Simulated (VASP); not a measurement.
# Gap of Ga2O3, level by level, part 3 of 4

Aim: compute the gap of Ga2O3 from the cheapest level upwards and hold each value against experiment. LASPH is on for some levels and off for others; the table marks which. The start is a cell from a database of measured crystal structures.

VASP 6.6.1, plane waves and PAW; the level of theory is named at each step.

Still holding for the runs below: Spin-orbit coupling is off here; it would split degenerate levels.

So far, least gap on mesh and path (eV): step 2 (bands, level LDA, k 5×5×3) 2.35; step 3 (bands, level PBE, k 5×5×3) 2.42; step 4 (bands, level r2SCAN, k 5×5×3) 3.08.

## 5. Bands with TB-mBJ, k 5×5×3

This step: TB-mBJ; plane waves and PAW (Ga_d, O) (VASP 6.6.1).

TB-mBJ is a local potential fitted to gaps: it costs far less than a hybrid but gives no energy.

Contents of INCAR:

```
SYSTEM = Ga2O3
PREC = Accurate
ENCUT = 520
EDIFF = 1E-06
NELM = 150
ISMEAR = 0
SIGMA = 0.02
LREAL = .FALSE.
ALGO = Normal
METAGGA = MBJ
LASPH = .TRUE.
NBANDS = 68
LORBIT = 11
LWAVE = .FALSE.
LCHARG = .FALSE.
KPAR = 8
```

Contents of POSCAR:

```
Ga2O3
1.0
    6.1070000000     -1.5185500000      0.0000000000
    6.1070000000      1.5185500000      0.0000000000
   -1.3859888959      0.0000000000      5.6300087380
Ga O
4 6
Direct
    0.0905000000      0.0905000000      0.7946000000
    0.9095000000      0.9095000000      0.2054000000
    0.6586600000      0.6586600000      0.3140200000
    0.3413400000      0.3413400000      0.6859800000
    0.1645000000      0.1645000000      0.1098000000
    0.8355000000      0.8355000000      0.8902000000
    0.1733000000      0.1733000000      0.5632000000
    0.8267000000      0.8267000000      0.4368000000
    0.4959000000      0.4959000000      0.2566000000
    0.5041000000      0.5041000000      0.7434000000
```

Contents of KPOINTS:

```
Automatic mesh
0
Gamma
5 5 3
0 0 0
```

Contents of KPOINTS_OPT:

```
Line mode
12
Line-mode
Reciprocal
  0.00000000   0.50000000   0.00000000 X
  0.00000000   0.00000000   0.00000000 GAMMA

  0.00000000   0.00000000   0.00000000 GAMMA
  0.00000000   0.00000000  -0.50000000 Y

  0.00000000   0.50000000  -0.50000000 L
  0.00000000   0.00000000   0.00000000 GAMMA

  0.00000000   0.00000000   0.00000000 GAMMA
 -0.50000000  -0.50000000   0.50000000 Z

 -0.50000000   0.00000000   0.50000000 N
  0.00000000   0.00000000   0.00000000 GAMMA

  0.00000000   0.00000000   0.00000000 GAMMA
 -0.50000000  -0.50000000   0.00000000 M

 -0.50000000   0.00000000   0.00000000 R
  0.00000000   0.00000000   0.00000000 GAMMA
```

Potentials, in the order of the species: Ga_d and O (PBE family, release 64).

Started as:

```bash
$ mpirun -np 8 vasp_std
```

Log:

```text
[... set-up lines as in an earlier step ...]
 entering main loop
       N       E                     dE             d eps       ncg     rms          rms(c)
DAV:   1     0.164686835036E+04    0.16469E+04   -0.35753E+04  4064   0.232E+03
DAV:   2     0.683211869647E+03   -0.96366E+03   -0.84486E+03  3264   0.642E+02
DAV:   3     0.452295710217E+03   -0.23092E+03   -0.22129E+03  3832   0.220E+02
DAV:   4     0.434990829286E+03   -0.17305E+02   -0.17104E+02  3732   0.644E+01
[...]
DAV:  59     0.454047050741E+03   -0.17032E-05   -0.44648E-12  1656   0.847E-06    0.818E-07
DAV:  60     0.454047049722E+03   -0.10185E-05    0.70753E-13  1656   0.604E-06    0.620E-07
DAV:  61     0.454047049444E+03   -0.27776E-06   -0.28904E-12  1656   0.409E-06
   1 F= 0.45404705E+03 E0= 0.45404705E+03  d E =-.345712E-45
 Start KPOINTS_OPT (optional k-point list driver)
k-point batch [1-24\84]
       N       E                     dE             ncg
DAV:   1     0.204906912658E+05   -0.75075E+04     4176
DAV:   2    -0.345802407703E+04   -0.23949E+05     3280
DAV:   3    -0.850546491819E+04   -0.50474E+04     3816
DAV:   4    -0.882853141685E+04   -0.32307E+03     3828
DAV:   5    -0.883820211640E+04   -0.96707E+01     4212
DAV:   6    -0.883854490201E+04   -0.34279E+00     4012
DAV:   7    -0.883855830357E+04   -0.13402E-01     4636
DAV:   8    -0.883855837037E+04   -0.66803E-04     3908
DAV:   9    -0.883855837108E+04   -0.70977E-06     2528
[...]
k-point batch [73-84\84]
       N       E                     dE             ncg
DAV:   1     0.160099488240E+05   -0.10689E+05     2092
DAV:   2     0.415839551631E+04   -0.11852E+05     1632
DAV:   3     0.157183797465E+04   -0.25866E+04     1908
DAV:   4     0.139784592002E+04   -0.17399E+03     1880
DAV:   5     0.139253077795E+04   -0.53151E+01     2076
DAV:   6     0.139228909313E+04   -0.24168E+00     2008
DAV:   7     0.139228083248E+04   -0.82607E-02     2304
DAV:   8     0.139228078675E+04   -0.45734E-04     1980
DAV:   9     0.139228078610E+04   -0.64906E-06     1428
```

It took 4.3 min on 8 MPI ranks of Intel Xeon Platinum 8488C (Sapphire Rapids), shared host; peak memory 4.2 GiB.

From OUTCAR (step 5):

```text
  Total     -523.7742090   -530.5228517   -526.9899180      0.0000000      0.0000000     -0.5573067
  in kB    -8036.3457148  -8139.8911460  -8085.6848179      0.0000000      0.0000000     -8.5508391
  external PRESSURE =   -8087.3072262 kB  Pullay stress =       0.0000000 kB

 POSITION                                       TOTAL-FORCE (eV/Angst)
 -----------------------------------------------------------------------------------
      0.00406      0.00000      4.47360        -1.725656      0.000000      0.314615
     10.82395      0.00000      1.15640         1.725656      0.000000     -0.314615
      7.60965      0.00000      1.76794         0.425391      0.000000     -2.300913
      3.21837      0.00000      3.86207        -0.425391      0.000000      2.300913
      1.85702      0.00000      0.61817         0.936423      0.000000      0.279986
      8.97099      0.00000      5.01183        -0.936423      0.000000     -0.279986
      1.33610      0.00000      3.17082         0.167784      0.000000     -0.733481
      9.49191      0.00000      2.45919        -0.167784      0.000000      0.733481
      5.70128      0.00000      1.44466         0.841388      0.000000      0.344436
      5.12673      0.00000      4.18535        -0.841388      0.000000     -0.344436
 -----------------------------------------------------------------------------------
    total drift:                                0.000000      0.000000      0.000000

  FREE ENERGIE OF THE ION-ELECTRON SYSTEM (eV)
  ---------------------------------------------------
  free  energy   TOTEN  =       454.0470494443 eV

  energy  without entropy=      454.0470494443  energy(sigma->0) =      454.04704944

[... 2 parts as in an earlier step ...]

[... 1 further part left out ...]
[key lines of the parts left out:]
E-fermi :   4.7893
```

This functional is a potential without an energy, so its energies, forces and stress mean nothing and are not read.

Electronic bands along the path, in eV, zero at the valence-band top; v1 is the highest filled band, c1 the lowest empty one:

```csv
point,v4,v3,v2,v1,c1,c2,c3,c4
X,-0.58,-0.57,-0.33,-0.16,8.24,9.07,9.72,9.94
Γ,-0.52,-0.41,-0.23,-0.02,4.74,8.15,9.18,9.31
Y,-0.55,-0.52,-0.35,-0.25,6.90,7.02,9.06,9.63
jump to L,-0.97,-0.89,-0.60,-0.57,9.30,9.35,10.32,10.54
Γ,-0.52,-0.41,-0.23,-0.02,4.74,8.15,9.18,9.31
Z,-0.53,-0.46,-0.45,0.00,7.38,7.52,8.45,8.77
jump to N,-0.97,-0.89,-0.60,-0.57,9.30,9.35,10.32,10.54
Γ,-0.52,-0.41,-0.23,-0.02,4.74,8.15,9.18,9.31
M,-0.53,-0.51,-0.34,-0.15,6.70,6.92,8.54,9.05
jump to R,-0.58,-0.57,-0.33,-0.16,8.24,9.07,9.72,9.94
Γ,-0.52,-0.41,-0.23,-0.02,4.74,8.15,9.18,9.31
```

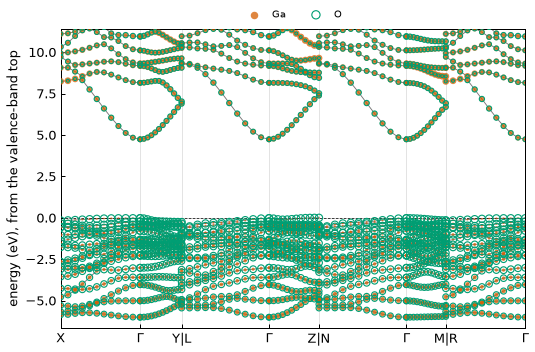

Electronic bands along the path; dots are coloured as in the legend, and their area grows with the weight.

The gap is 4.74 eV, indirect. The direct gap lies only 0.024 eV higher. Against LDA that is +2.39 eV; this run took 2.1 times the core time. The gap lies -0.11 eV from the measured 4.85 eV.

## 6. Bands with AM05, k 5×5×3

This step: AM05; plane waves and PAW (Ga_d, O) (VASP 6.6.1).

AM05 is built from the electron gas and the surface model, and does well on lattice constants.

INCAR: that of step 5 with these lines changed.

```diff
@@ -4,3 +4,3 @@
 EDIFF = 1E-06
-NELM = 150
+NELM = 100
 ISMEAR = 0
@@ -9,4 +9,3 @@
 ALGO = Normal
-METAGGA = MBJ
-LASPH = .TRUE.
+GGA = AM
 NBANDS = 68
```

POSCAR is that of step 5.

KPOINTS is that of step 5.

KPOINTS_OPT is that of step 5.

Started as:

```bash
$ mpirun -np 8 vasp_std
```

Log:

```text
[banner, memory and clock lines left out]
running    8 mpi-ranks, on    1 nodes
[...]
[... a notice as in an earlier step ...]

 [... a notice as in an earlier step ...]

 LDA part: xc-table for (Slater+PW92), standard interpolation
 POSCAR, INCAR and KPOINTS ok, starting setup
[...]
entering main loop
       N       E                     dE             d eps       ncg     rms          rms(c)
DAV:   1     0.114043216062E+04    0.11404E+04   -0.36308E+04  4088   0.237E+03
DAV:   2     0.171129520243E+03   -0.96930E+03   -0.85481E+03  3272   0.659E+02
DAV:   3    -0.529366342435E+02   -0.22407E+03   -0.21469E+03  3800   0.218E+02
DAV:   4    -0.692541405344E+02   -0.16318E+02   -0.16115E+02  3808   0.628E+01
[...]
DAV:  13    -0.618004229596E+02   -0.93285E-05   -0.59180E-05  4200   0.466E-02    0.790E-03
DAV:  14    -0.618004247194E+02   -0.17598E-05   -0.92776E-06  3520   0.209E-02    0.239E-03
DAV:  15    -0.618004246712E+02    0.48150E-07   -0.81124E-07  2312   0.170E-02
   1 F= -.61800425E+02 E0= -.61800425E+02  d E =-.501192E-45
 Start KPOINTS_OPT (optional k-point list driver)
k-point batch [1-24\84]
       N       E                     dE             ncg
DAV:   1     0.171331020760E+05   -0.10865E+05     4164
DAV:   2    -0.569777564261E+04   -0.22831E+05     3272
DAV:   3    -0.108199209270E+05   -0.51221E+04     3820
DAV:   4    -0.111938736642E+05   -0.37395E+03     3756
[...]
DAV:   8    -0.112053638257E+05   -0.83190E-04     3876
DAV:   9    -0.112053638268E+05   -0.11601E-05     2616
DAV:  10    -0.112053638271E+05   -0.26392E-06     2304
[...]
k-point batch [73-84\84]
       N       E                     dE             ncg
DAV:   1     0.143076710694E+05   -0.12391E+05     2080
DAV:   2     0.298417413819E+04   -0.11323E+05     1640
DAV:   3     0.400143364731E+03   -0.25840E+04     1900
DAV:   4     0.208079678534E+03   -0.19206E+03     1880
DAV:   5     0.202317446117E+03   -0.57622E+01     2024
DAV:   6     0.202112784971E+03   -0.20466E+00     1980
DAV:   7     0.202102898298E+03   -0.98867E-02     2360
DAV:   8     0.202102848038E+03   -0.50260E-04     1968
DAV:   9     0.202102847315E+03   -0.72291E-06     1356
```

The job ended after 1.7 min (8 MPI ranks; peak memory 4 GiB; 13 min of CPU time).

From OUTCAR (step 6):

```text
  Total        1.8870622      2.0217338      1.5508726      0.0000000      0.0000000      0.0060432
  in kB       28.9534760     31.0197626     23.7952696      0.0000000      0.0000000      0.0927211
  external PRESSURE =      27.9228361 kB  Pullay stress =       0.0000000 kB

 POSITION                                       TOTAL-FORCE (eV/Angst)
 -----------------------------------------------------------------------------------
      0.00406      0.00000      4.47360         0.028449      0.000000      0.075056
     10.82395      0.00000      1.15640        -0.028449      0.000000     -0.075056
      7.60965      0.00000      1.76794        -0.022811      0.000000      0.025661
      3.21837      0.00000      3.86207         0.022811      0.000000     -0.025661
      1.85702      0.00000      0.61817         0.050340      0.000000     -0.100456
      8.97099      0.00000      5.01183        -0.050340      0.000000      0.100456
      1.33610      0.00000      3.17082        -0.013225      0.000000     -0.010475
      9.49191      0.00000      2.45919         0.013225      0.000000      0.010475
      5.70128      0.00000      1.44466         0.046654      0.000000     -0.000521
      5.12673      0.00000      4.18535        -0.046654      0.000000      0.000521
 -----------------------------------------------------------------------------------
    total drift:                                0.000000      0.000000      0.000000

  FREE ENERGIE OF THE ION-ELECTRON SYSTEM (eV)
  ---------------------------------------------------
  free  energy   TOTEN  =       -61.8004246712 eV

  energy  without entropy=      -61.8004246712  energy(sigma->0) =      -61.80042467

[... 2 parts as in an earlier step ...]

[... 1 further part left out ...]
[key lines of the parts left out:]
E-fermi :   4.0087
```

At this level the cell is under a pressure of 2.8 GPa, so at these settings it is away from equilibrium.

The electronic bands at the labelled points (eV, zero at the valence-band top; v1 is the highest filled band, c1 the lowest empty one):

```csv
point,v4,v3,v2,v1,c1,c2,c3,c4
X,-0.77,-0.73,-0.47,-0.12,5.62,6.50,7.22,7.47
Γ,-0.67,-0.48,-0.28,-0.02,2.43,5.69,6.70,6.75
Y,-0.65,-0.64,-0.51,-0.30,4.79,4.92,6.73,7.20
jump to L,-1.12,-1.05,-0.74,-0.65,6.89,6.92,7.83,8.02
Γ,-0.67,-0.48,-0.28,-0.02,2.43,5.69,6.70,6.75
Z,-0.64,-0.62,-0.60,0.00,5.21,5.33,6.25,6.55
jump to N,-1.12,-1.05,-0.74,-0.65,6.89,6.92,7.83,8.02
Γ,-0.67,-0.48,-0.28,-0.02,2.43,5.69,6.70,6.75
M,-0.68,-0.68,-0.42,-0.15,4.58,4.84,5.78,6.58
jump to R,-0.77,-0.73,-0.47,-0.12,5.62,6.50,7.22,7.47
Γ,-0.67,-0.48,-0.28,-0.02,2.43,5.69,6.70,6.75
```

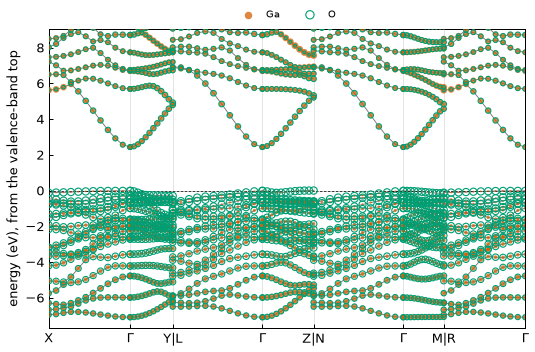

Electronic bands along the path; dots are coloured as in the legend, and their area grows with the weight.

The gap is 2.43 eV, indirect. The direct gap lies only 0.017 eV higher. Against LDA that is +0.08 eV; the cost is about the same. The gap lies -2.42 eV from the measured 4.85 eV.

## 7. Bands with SCAN, k 5×5×3

This step: SCAN; plane waves and PAW (Ga_d, O) (VASP 6.6.1).

SCAN adds the kinetic-energy density; it is numerically more delicate than r2SCAN.

INCAR: that of step 6 with these lines changed.

```diff
@@ -9,3 +9,4 @@
 ALGO = Normal
-GGA = AM
+METAGGA = SCAN
+LASPH = .TRUE.
 NBANDS = 68
```

POSCAR is that of step 6.

KPOINTS is that of step 6.

KPOINTS_OPT is that of step 6.

Started as:

```bash
$ mpirun -np 8 vasp_std
```

Log:

```text
[... set-up lines as in an earlier step ...]
 entering main loop
       N       E                     dE             d eps       ncg     rms          rms(c)
DAV:   1     0.109738292849E+04    0.10974E+04   -0.37110E+04  4144   0.243E+03
DAV:   2     0.980864378047E+02   -0.99930E+03   -0.88032E+03  3280   0.680E+02
DAV:   3    -0.132209639808E+03   -0.23030E+03   -0.22093E+03  3796   0.224E+02
DAV:   4    -0.148857824636E+03   -0.16648E+02   -0.16442E+02  3740   0.641E+01
[...]
DAV:  15    -0.123293118260E+03   -0.16622E-04   -0.47664E-06  3200   0.254E-02    0.290E-03
DAV:  16    -0.123293112232E+03    0.60284E-05   -0.11351E-06  2080   0.634E-03    0.340E-04
DAV:  17    -0.123293112941E+03   -0.70917E-06   -0.14251E-07  1844   0.495E-03
   1 F= -.12329311E+03 E0= -.12329311E+03  d E =-.492488E-17
 Start KPOINTS_OPT (optional k-point list driver)
k-point batch [1-24\84]
       N       E                     dE             ncg
DAV:   1     0.167047874727E+05   -0.11293E+05     4172
DAV:   2    -0.694430872421E+04   -0.23649E+05     3272
DAV:   3    -0.122045179361E+05   -0.52602E+04     3824
DAV:   4    -0.125703790839E+05   -0.36586E+03     3776
[...]
DAV:   8    -0.125806418791E+05   -0.98809E-04     3868
DAV:   9    -0.125806418808E+05   -0.16665E-05     2692
DAV:  10    -0.125806418811E+05   -0.29284E-06     2248
[...]
k-point batch [73-84\84]
       N       E                     dE             ncg
DAV:   1     0.141782718322E+05   -0.12521E+05     2064
DAV:   2     0.237680040042E+04   -0.11801E+05     1640
DAV:   3    -0.289809158851E+03   -0.26666E+04     1880
DAV:   4    -0.480746024045E+03   -0.19094E+03     1876
DAV:   5    -0.486054768441E+03   -0.53087E+01     2088
DAV:   6    -0.486238692092E+03   -0.18392E+00     1972
DAV:   7    -0.486248313544E+03   -0.96215E-02     2320
DAV:   8    -0.486248419571E+03   -0.10603E-03     1980
DAV:   9    -0.486248420469E+03   -0.89847E-06     1344
```

Elapsed: 4.6 min, on 8 MPI ranks; peak memory 4.2 GiB.

OUTCAR, selected parts (step 7):

```text
  Total        1.3547709      1.4271373      1.0851534      0.0000000      0.0000000      0.0062064
  in kB       20.7864524     21.8967803     16.6496695      0.0000000      0.0000000      0.0952253
  external PRESSURE =      19.7776341 kB  Pullay stress =       0.0000000 kB

 POSITION                                       TOTAL-FORCE (eV/Angst)
 -----------------------------------------------------------------------------------
      0.00406      0.00000      4.47360         0.090040      0.000000      0.088812
     10.82395      0.00000      1.15640        -0.090040      0.000000     -0.088812
      7.60965      0.00000      1.76794        -0.032916      0.000000      0.111046
      3.21837      0.00000      3.86207         0.032916      0.000000     -0.111046
      1.85702      0.00000      0.61817         0.035412      0.000000     -0.085863
      8.97099      0.00000      5.01183        -0.035412      0.000000      0.085863
      1.33610      0.00000      3.17082         0.018607      0.000000     -0.050817
      9.49191      0.00000      2.45919        -0.018607      0.000000      0.050817
      5.70128      0.00000      1.44466         0.149951      0.000000      0.009549
      5.12673      0.00000      4.18535        -0.149951      0.000000     -0.009549
 -----------------------------------------------------------------------------------
    total drift:                                0.000000      0.000000      0.000000

  FREE ENERGIE OF THE ION-ELECTRON SYSTEM (eV)
  ---------------------------------------------------
  free  energy   TOTEN  =      -123.2931129408 eV

  energy  without entropy=     -123.2931129408  energy(sigma->0) =     -123.29311294

[... 2 parts as in an earlier step ...]

[... 1 further part left out ...]
[key lines of the parts left out:]
E-fermi :   3.5072
```

The electronic bands at the labelled points (eV, zero at the valence-band top; v1 is the highest filled band, c1 the lowest empty one):

```csv
point,v4,v3,v2,v1,c1,c2,c3,c4
X,-0.73,-0.71,-0.44,-0.15,6.33,7.26,7.96,8.25
Γ,-0.65,-0.47,-0.27,-0.02,2.97,6.35,7.38,7.51
Y,-0.65,-0.61,-0.46,-0.29,5.39,5.49,7.44,7.96
jump to L,-1.13,-1.06,-0.74,-0.66,7.65,7.68,8.56,8.77
Γ,-0.65,-0.47,-0.27,-0.02,2.97,6.35,7.38,7.51
Z,-0.61,-0.59,-0.58,0.00,5.82,5.93,6.95,7.28
jump to N,-1.13,-1.06,-0.74,-0.66,7.65,7.68,8.56,8.77
Γ,-0.65,-0.47,-0.27,-0.02,2.97,6.35,7.38,7.51
M,-0.66,-0.64,-0.41,-0.17,5.15,5.43,6.46,7.31
jump to R,-0.73,-0.71,-0.44,-0.15,6.33,7.26,7.96,8.25
Γ,-0.65,-0.47,-0.27,-0.02,2.97,6.35,7.38,7.51
```

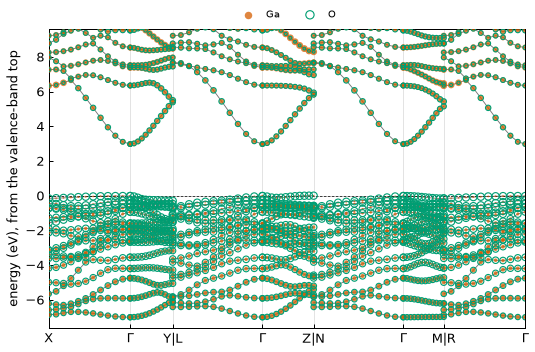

Electronic bands along the path; dots are coloured as in the legend, and their area grows with the weight.

The gap is 2.97 eV, indirect. The direct gap lies only 0.019 eV higher. Against LDA that is +0.62 eV; this run took 2.2 times the core time. The gap lies -1.88 eV from the measured 4.85 eV.

(Part 3 of 4 ends here.)

[Lines on the potential files, build, host, timing and source positions are cut from VASP's logs without a mark.]

[Logs are printed without paths, hosts, clocks, repeated set-up lines and the standing remarks that a program may print on its own settings, such as how far it seeks lower states.]

[Hosts, paths, dates, database ids (printed as entryN), source tags and the programs' standing remarks are cut or masked in the printed files.]

[A measured line is paired with the nearest computed mode of its activity, which favours agreement.]

[In band tables of VASP the shares of atoms and orbitals are scaled to a sum of 1 inside the atoms' spheres.]
